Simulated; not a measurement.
**Single-point calculation of CmIr2**

CmIr2 (Fd-3m, 6 atoms in the cell), computed with DFT PBEsol, scalar-relativistic, plane waves, PAW, spin-polarised.

It belongs to a series of runs on one base structure; here: volume 18.660 Å³/atom. Figures and captions count atoms from 1; the log counts them from 0 in places.

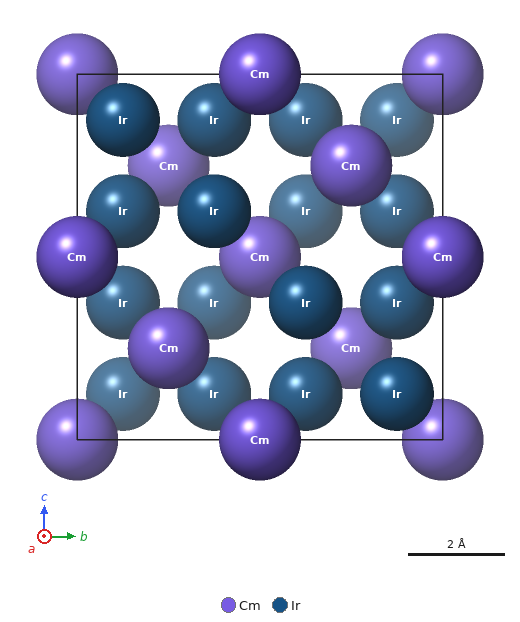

Fig. 1: The input geometry (spheres-only view of the cell 4 times as large as that of the calculation, set on its symmetry axes, along the a axis).

The input:
```yaml
crystal:
  lattice:
    - [0.0, 3.8254099526, 3.8254099526]
    - [3.8254099526, 0.0, 3.8254099526]
    - [3.8254099526, 3.8254099526, 0.0]
  atoms:
    - { symbol: Cm, position: [0.75, 0.75, 0.75], spin: 7.44 }
    - { symbol: Cm, position: [0.5, 0.5, 0.5], spin: 7.44 }
    - { symbol: Ir, position: [0.125, 0.125, 0.125] }
    - { symbol: Ir, position: [0.625, 0.125, 0.125] }
    - { symbol: Ir, position: [0.125, 0.625, 0.125] }
    - { symbol: Ir, position: [0.125, 0.125, 0.625] }
basis:
  ecutwfc: 420
  ecutrho_ratio: 4
kpoints:
  mp_grid: { grid: [8, 8, 8] }
hamiltonian:
  xc: pbesol
scf:
  occupations: { method: gaussian, width: 0.05 }
output:
  forces: true
  stress: true
  eigenvalues: true
  populations: true
magnetization:
  spin_polarized: true
```

Hardware: 4 threads of Arm Neoverse N1, 24 GiB of memory available, shared host.

Launch command:
```bash
dft run input.yaml --threads 4 --pin off --max-ram 8192MiB --backend cpu --events-out ev --progress --plain --runs-dir out
```

The program's output:
```
Cm: projections on atomic orbitals take those of the free atom [Xe 4f14 5d10] 5f7 6s2 6p6 6d1 7s2, of charge +0.00 (hamiltonian.pseudopotentials.projection_atoms); the dataset's partial waves leave at most 1.5e-4 of an orbital's norm unspanned inside its sphere
Engine: dft, aarch64-unknown-linux-gnu
Pseudopotentials: kind: paw
Pseudopotential: Cm, paw, valence charge 18, recommended cutoff 420 eV (normal), Cm.paw
Pseudopotential: Ir, paw, valence charge 17, recommended cutoff 420 eV (normal), Ir.paw
Functional definition: PBEsol
  exchange = pbesol_x
  correlation = pbesol_c
Crystal: 6 atoms, lattice volume = 111.960 Å³
Basis set: ecut = 420 eV, 2133 PW (Γ), exchange–correlation on 80×80×80 points (8 copies of the dense FFT grid, shifted against one another)
Bands: 72, of which v1, the nominal top of the filled ones, is band 52 counted from 1 (51 counted from 0)
Symmetry: 48 space group operations
Space group: Fd-3m (ITA 227), of the structure as read, at distance tolerance 4.8e-5 Å
Magnetic group: BNS 227.128 (UNI 1630), of the structure as read, at distance tolerance 4.8e-5 Å
k-points: 29 of 512
Non-local potential: Cm, projectors of the file, l = 0: 3, l = 1: 2, l = 2: 2, l = 3: 3
Non-local potential: Ir, projectors of the file, l = 0: 3, l = 1: 2, l = 2: 2, l = 3: 1
PAW form: soft (Blöchl's): semilocal exchange-correlation on the pseudo side does not see the compensation charge
PAW frozen core: Cm, regenerated for the run's functional, and the local potential with it (the file was generated under x = pbe(κ = 0.804, μ = 0.2195149727645171), c = pbe(β = 0.06672455060314922))
PAW frozen core: Ir, regenerated for the run's functional, and the local potential with it (the file was generated under x = pbe(κ = 0.804, μ = 0.2195149727645171), c = pbe(β = 0.06672455060314922))
PAW one-centre angular grid: Cm, 590 points (default); XC on 64 Gauss nodes
PAW one-centre angular grid: Ir, 590 points (default); XC on 64 Gauss nodes
Initial density: superposition of atomic densities (chi_scale 0.1, normalization cell, long waves kept (reshape's long-wave potential 0.00 eV rms))
Starting moments: Σ|m| = 14.88 μB on 2 of 6 sites
Initial wavefunctions: pseudopotential atomic-orbital guess
Functional: x = pbesol(κ = 0.804, μ = 0.12345679012345678), c = pbesol(β = 0.046)
SCF iter   1: F=—  HF=-79191.914086 eV  |F-HF|=—  |Δ(HF+E_count)|=         —  Δρ=6.18e-2 (↑6.18e-2 ↓5.98e-2)  dr2=3.44e1  dr2_m=1.20e-1  M=13.527 μB ∫|m|=14.274 μB  β_m=0.30  ethr=3.10e-3  ⟨swp⟩=4.0  Hψ=11789  notcnv=0  defer=5
Mixer restart at iter 1: flushing history
preconditioner: auto → Kerker (q_TF=auto, 2.695 Å⁻¹)  [metal: Δε(μ)=0.008 eV  Ē_g=8.844 eV  σ=0.050 eV  W_gap=0.09  n_scr=26 (ndim 8)  ℏωp=28.9 eV  f_vac=0.000  D(μ)=9.87/eV (n_scr^D=112)]
spin=Collinear: Kerker preconditioning applied to the charge; magnetization (m = ρ↑ − ρ↓) channel mixes plain (no charge-response kernel on spin).
SCF iter   2: F=—  HF=-79188.252265 eV  |F-HF|=—  |Δ(HF+E_count)|=    3.66e0  Δρ=2.51e-2 (↑2.49e-2 ↓2.51e-2)  dr2=5.07e0  dr2_m=2.94e-2  M=13.769 μB ∫|m|=14.174 μB  β_m=0.39  ethr=3.10e-3  ⟨swp⟩=2.0  Hψ=7038  notcnv=0  defer=408
SCF iter   3: F=—  HF=-79187.542386 eV  |F-HF|=—  |Δ(HF+E_count)|=   7.10e-1  Δρ=7.20e-3 (↑6.70e-3 ↓7.20e-3)  dr2=1.34e-1  dr2_m=6.00e-3  M=13.994 μB ∫|m|=14.066 μB  β_m=0.63  ethr=3.10e-3  ⟨swp⟩=2.3  Hψ=6116  notcnv=0  defer=391
SCF iter   4: F=—  HF=-79187.560728 eV  |F-HF|=—  |Δ(HF+E_count)|=   1.83e-2  Δρ=2.68e-3 (↑2.32e-3 ↓2.68e-3)  dr2=4.25e-2  dr2_m=3.95e-4  M=13.983 μB ∫|m|=14.022 μB  β_m=0.67  ethr=1.29e-4  ⟨swp⟩=2.4  Hψ=7184  notcnv=0  defer=391
SCF iter   5: F=—  HF=-79187.564596 eV  |F-HF|=—  |Δ(HF+E_count)|=   3.87e-3  Δρ=1.33e-3 (↑7.16e-4 ↓1.33e-3)  dr2=9.28e-3  dr2_m=2.58e-4  M=13.982 μB ∫|m|=14.027 μB  β_m=0.83  ethr=4.08e-5  ⟨swp⟩=2.1  Hψ=5784  notcnv=0  defer=391
SCF iter   6: F=—  HF=-79187.565420 eV  |F-HF|=—  |Δ(HF+E_count)|=   8.24e-4  Δρ=3.25e-4 (↑2.30e-4 ↓3.25e-4)  dr2=6.73e-4  dr2_m=1.81e-5  M=13.984 μB ∫|m|=14.046 μB  β_m=0.87  ethr=8.92e-6  ⟨swp⟩=1.9  Hψ=5503  notcnv=0  defer=398
SCF iter   7: F=—  HF=-79187.565312 eV  |F-HF|=—  |Δ(HF+E_count)|=   1.08e-4  Δρ=1.55e-4 (↑1.26e-4 ↓1.55e-4)  dr2=1.54e-4  dr2_m=6.94e-6  M=13.984 μB ∫|m|=14.049 μB  β_m=0.93  ethr=6.47e-7  ⟨swp⟩=2.0  Hψ=5595  notcnv=0  defer=398
SCF iter   8: F=—  HF=-79187.565325 eV  |F-HF|=—  |Δ(HF+E_count)|=   1.30e-5  Δρ=5.67e-5 (↑4.56e-5 ↓5.67e-5)  dr2=1.93e-5  dr2_m=4.40e-7  M=13.983 μB ∫|m|=14.049 μB  β_m=0.97  ethr=1.48e-7  ⟨swp⟩=1.5  Hψ=4555  notcnv=0  defer=398
SCF iter   9: F=—  HF=-79187.565326 eV  |F-HF|=—  |Δ(HF+E_count)|=   1.18e-6  Δρ=2.26e-5 (↑1.98e-5 ↓2.26e-5)  dr2=3.38e-6  dr2_m=2.10e-7  M=13.983 μB ∫|m|=14.049 μB  β_m=0.98  ethr=1.86e-8  ⟨swp⟩=1.5  Hψ=4592  notcnv=0  defer=398
SCF iter  10: F=—  HF=-79187.565326 eV  |F-HF|=—  |Δ(HF+E_count)|=   1.03e-7  Δρ=3.23e-6 (↑3.20e-6 ↓3.23e-6)  dr2=1.96e-8  dr2_m=6.54e-9  M=13.983 μB ∫|m|=14.049 μB  β_m=0.99  ethr=3.25e-9  ⟨swp⟩=2.1  Hψ=5659  notcnv=0  defer=398
SCF iter  11: F=-79187.565326 eV  HF=-79187.565326 eV  |F-HF|=1.29e-8  |Δ(HF+E_count)|=   3.85e-8  Δρ=1.60e-6 (↑1.60e-6 ↓1.59e-6)  dr2=1.54e-8  dr2_m=7.51e-11  M=13.983 μB ∫|m|=14.049 μB  ethr=1.88e-11  ⟨swp⟩=7.4  Hψ=15042  notcnv=0
SCF 1 converged in 11 iterations: F = -79187.565326 eV  dr2 = 1.54e-8
  greatest PAW one-centre occupation: 1.000 electrons in one spin orbital (limit 2), on the Ir atom at site 5 (counted from 0), in its partial waves of l = 0
```

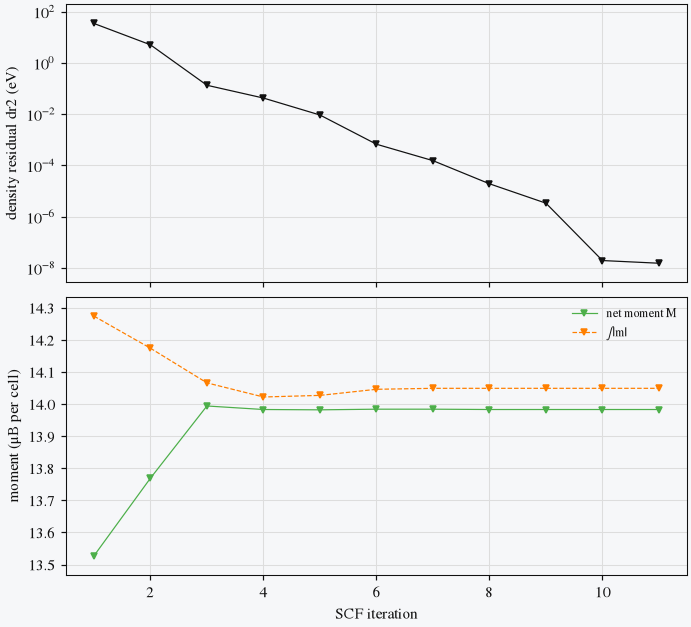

Fig. 2: Convergence of the self-consistent field: density residual dr2 and magnetic moment against the SCF iteration. The residual falls at every step. The net moment goes from 13.5 to 14.0 μB per cell.

```
SCF converged after 11 iterations
Magnetization: 13.9831 μB (58.9915 up, 45.0085 down)
Absolute magnetization: 14.0549 μB (∫|ρ↑−ρ↓|, with the PAW one-centre terms)
Spin contamination: 0.1554 ħ² per cell (⟨S²⟩ above its minimum at these occupations)
Per-site moments (μB) at R_I (Å): [(6.724590997420635, 1.308393227837998), (6.724590997420635, 1.308393227837998), (0.003474808937980748, 1.1158014937995624), (0.0034748089379804396, 1.1158014937995624), (0.0034748089379811713, 1.1158014937995624), (0.003474808937980178, 1.1158014937995624)]
Free energy (F): -79187.565326 eV
Harris-Foulkes:  -79187.565326 eV  (|F-HF|=1.29e-8)
Internal energy: -79187.562592 eV  (E = F + TS)
E sigma→0 (E₀):  -79187.563959 eV
Entropy (-TS):   -0.002734 eV (-0.456 meV/atom)
Fermi energy:    20.735913 eV
--- Per-component energies (eV) ---
  E_band       = -342.225593
  E_kinetic    = 3206.386735
  E_local      = -8195.395089  (includes V_loc(G=0)·N_el)
  E_nonlocal   = 1870.873717
  E_hartree    = 3127.044458
  E_xc         = -1415.976184
  E_vxc        = -1582.792140  (∫ρ·V_xc dr)
  E_paw        = -63766.426549  (= ΣΔE_a)
  E_vpaw       = -1895.383318  (= ΣTr[D̂ρ^β])
  E_aug_tail   = 0.000293  (compensation charges beyond the density's cutoff)
  E_ewald      = -14015.634389
  E_core_change = 1.564416  (= ΣΔE_core)
  E_smearing   = -0.002734  (= −TS)
  E_closure    = 0.000000  (closes the sum)
  Σ components = -79187.565326   (vs F -79187.565326, Δ=0.00e0)
--- Forces (eV/Å), atoms counted from 1 ---
  atom   1  Cm    -0.00000000     0.00000000     0.00000000
  atom   2  Cm     0.00000000     0.00000000    -0.00000000
  atom   3  Ir     0.00000000    -0.00000000     0.00000000
  atom   4  Ir     0.00000000    -0.00000000    -0.00000000
  atom   5  Ir     0.00000000    -0.00000000     0.00000000
  atom   6  Ir     0.00000000    -0.00000000    -0.00000000
  max |Σ_I F_I| component: 1.16e-18 eV/Å
--- Stress (GPa, compression-positive) ---
       -9.692736      -0.000000       0.000000
       -0.000000      -9.692736      -0.000000
        0.000000       0.000000      -9.692736
  P = ⅓ Tr σ = -9.6927 GPa (-96.927 kbar)
--- Band table (eV; the first three rows and the last of 58) ---
  k-point 0 ↑: bands = ["-71.1116", "-71.0650", "-71.0650", "-71.0650", "-30.5667", "-30.4725", "-28.5435", "-28.1117", "-28.1117", "-28.1117", "-27.9366", "-27.9366", "-27.7437", "-27.7437", "-27.7437", "-27.6995", "-27.6995", "-27.6995", "-0.8625", "-0.8625", "-0.8625", "-0.2562", "-0.2562", "-0.2562", "11.9077", "14.4605", "15.0682", "15.0682", "15.0682", "16.5974", "16.5974", "17.2095", "17.2095", "17.2095", "18.0460", "18.1339", "18.1339", "18.1339", "18.2428", "18.2428", "18.2428", "18.4276", "18.4276", "18.4276", "18.4289", "18.4289", "18.4289", "18.4310", "19.7476", "19.7476", "19.9431", "19.9431", "19.9431", "20.1332", "20.1332", "20.2992", "20.2992", "20.2992", "21.0336", "21.0336", "21.0336", "21.8883", "22.8734", "22.8734", "22.8734", "23.7483", "23.7483", "23.7483", "27.5659", "27.5659", "27.7157", "29.0308"]
  k-point 1 ↑: bands = ["-71.1103", "-71.0664", "-71.0650", "-71.0650", "-30.5644", "-30.4752", "-28.5272", "-28.1105", "-28.1049", "-28.1049", "-27.9329", "-27.9329", "-27.7622", "-27.7473", "-27.7473", "-27.7070", "-27.7070", "-27.6995", "-0.8697", "-0.8697", "-0.8565", "-0.2694", "-0.2470", "-0.2470", "12.0976", "14.5889", "15.1487", "15.1534", "15.1534", "16.6361", "16.6361", "17.0141", "17.1743", "17.1743", "18.0390", "18.0950", "18.1510", "18.1510", "18.1967", "18.2656", "18.2656", "18.3578", "18.3578", "18.4317", "18.4527", "18.4563", "18.4976", "18.4976", "19.4022", "19.4022", "19.7384", "19.8716", "19.8716", "20.1362", "20.1362", "20.3077", "20.4742", "20.4742", "20.7161", "21.1563", "21.1563", "21.2943", "22.8733", "22.9021", "22.9021", "23.6621", "23.6621", "24.3055", "27.3703", "27.3703", "28.0072", "28.6696"]
  k-point 2 ↑: bands = ["-71.1067", "-71.0699", "-71.0651", "-71.0651", "-30.5581", "-30.4824", "-28.4845", "-28.1068", "-28.0880", "-28.0880", "-27.9198", "-27.9198", "-27.8110", "-27.7653", "-27.7653", "-27.7200", "-27.7200", "-27.6995", "-0.8861", "-0.8861", "-0.8552", "-0.2854", "-0.2257", "-0.2257", "12.6146", "14.8586", "15.3692", "15.3692", "15.4457", "16.5872", "16.7502", "16.7502", "17.1493", "17.1493", "17.9632", "18.0184", "18.1079", "18.1326", "18.1326", "18.3149", "18.3149", "18.3755", "18.3755", "18.3821", "18.4558", "18.4961", "18.5259", "18.5259", "19.0729", "19.0729", "19.1285", "19.2708", "19.2708", "19.6384", "20.2120", "20.2120", "20.3277", "20.4779", "20.4779", "21.1776", "21.7502", "21.7502", "22.6732", "22.6732", "22.8732", "23.6976", "23.6976", "24.8149", "27.0751", "27.0751", "28.0419", "28.6332"]
  k-point 28 ↓: bands = ["-71.0847", "-71.0847", "-71.0614", "-71.0614", "-28.2584", "-28.2584", "-28.0000", "-28.0000", "-27.9048", "-27.9048", "-27.8559", "-27.8559", "-27.7694", "-27.7694", "-27.7509", "-27.7509", "-26.8817", "-26.8817", "1.5201", "1.5201", "2.0247", "2.0247", "2.5553", "2.5553", "14.9343", "14.9343", "16.3014", "16.3014", "16.7076", "16.7076", "16.9443", "16.9443", "17.5191", "17.5191", "17.7749", "17.7749", "18.2433", "18.2433", "18.3481", "18.3481", "19.4574", "19.4574", "19.5045", "19.5045", "20.6392", "20.6392", "21.5220", "21.5220", "21.8831", "21.8831", "21.8958", "21.8958", "22.1486", "22.1486", "22.3368", "22.3368", "22.3652", "22.3652", "22.3834", "22.3834", "22.5361", "22.5361", "24.1912", "24.1912", "24.4585", "24.4585", "26.0807", "26.0807", "27.1397", "27.1397", "27.5492", "27.5492"]
--- Löwdin populations: 6 sites ---
  site symbol       q [e]    m [muB]
     0     Cm     18.2694     7.0076
     1     Cm     18.2694     7.0076
     2     Ir     16.7159    -0.0093
     3     Ir     16.7159    -0.0093
     4     Ir     16.7159    -0.0093
     5     Ir     16.7159    -0.0093
  spilling = 0.005746 (of n_electrons = 104.000000)
```

File populations.tsv:
```
# site	symbol	l	j	q_up	q_dn
# orbitals = lowdin
# n_electrons = 104.000000
# spilling = 0.005746
# projection_atom_Cm: [Xe 4f14 5d10] 5f7 6s2 6p6 6d1 7s2
0	Cm	0_6S	-	0.971764	0.973119
0	Cm	0_7S	-	0.360233	0.316651
0	Cm	1_6P	-	2.974228	2.957405
0	Cm	2_6D	-	1.403231	1.114431
0	Cm	3_5F	-	6.929080	0.269286
1	Cm	0_6S	-	0.971764	0.973119
1	Cm	0_7S	-	0.360233	0.316651
1	Cm	1_6P	-	2.974228	2.957405
1	Cm	2_6D	-	1.403231	1.114431
1	Cm	3_5F	-	6.929080	0.269286
2	Ir	0_5S	-	0.988899	0.988454
2	Ir	0_6S	-	0.427454	0.437274
2	Ir	1_5P	-	2.994337	2.992881
2	Ir	2_5D	-	3.942585	3.944008
3	Ir	0_5S	-	0.988899	0.988454
3	Ir	0_6S	-	0.427454	0.437274
3	Ir	1_5P	-	2.994337	2.992881
3	Ir	2_5D	-	3.942585	3.944008
4	Ir	0_5S	-	0.988899	0.988454
4	Ir	0_6S	-	0.427454	0.437274
4	Ir	1_5P	-	2.994337	2.992881
4	Ir	2_5D	-	3.942585	3.944008
5	Ir	0_5S	-	0.988899	0.988454
5	Ir	0_6S	-	0.427454	0.437274
5	Ir	1_5P	-	2.994337	2.992881
5	Ir	2_5D	-	3.942585	3.944008
```

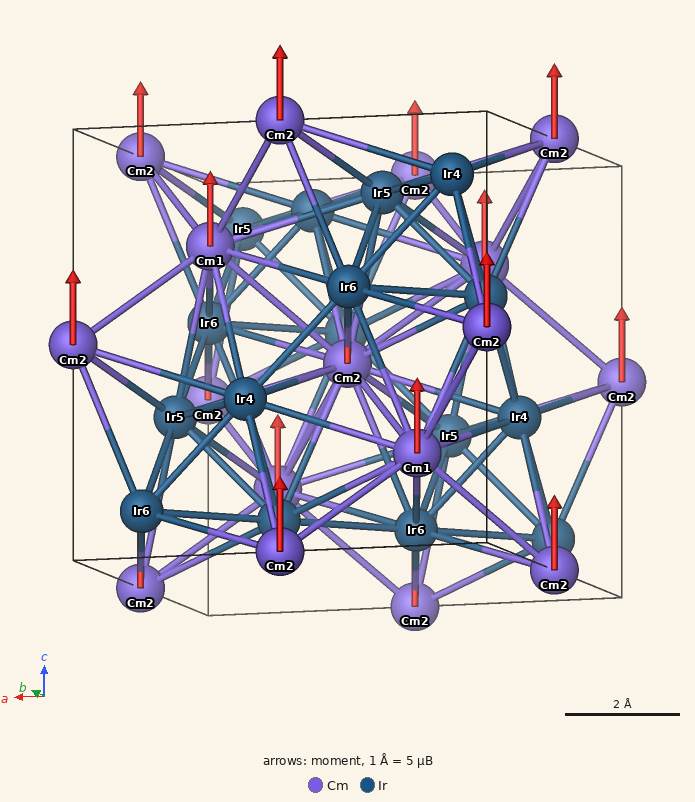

Fig. 3: Magnetic moments of the sites as red arrows (ball-and-stick view of the cell 4 times as large as that of the calculation, set on its symmetry axes, seen at an oblique angle; atoms are numbered from 1 in the order of the input); small moments hardly show. The run is collinear, so the axis drawn is arbitrary. Site moments: Cm1, Cm2 (6.72 μB). They are counted near the atoms and needn't add up to the moment of the cell.

Results in brief:

| quantity | value |
| --- | --- |
| outcome | converged |
| space group (tolerance 0.01 Å) | Fd-3m (227) |
| electrons treated | 104 |
| free energy | −79187.5653 eV |
| Fermi energy | 20.736 eV |
| gap on the k-point mesh | none (metallic) |
| net moment of the cell | 13.98 μB |
| integrated absolute moment | 14.05 μB |
| pressure | −9.69 GPa |
| largest force (length of the vector) | under 0.001 eV/Å |
| wall time | 22 s (CPU time 80 s) |
| peak memory | 0.75 GiB |

Remarks:

The electronic state found may not be the lowest one. Spin–orbit coupling is left out, which matters for Cm and Ir. The cell is under a tension of 9.7 GPa at this level, so it is not at its volume of zero pressure.
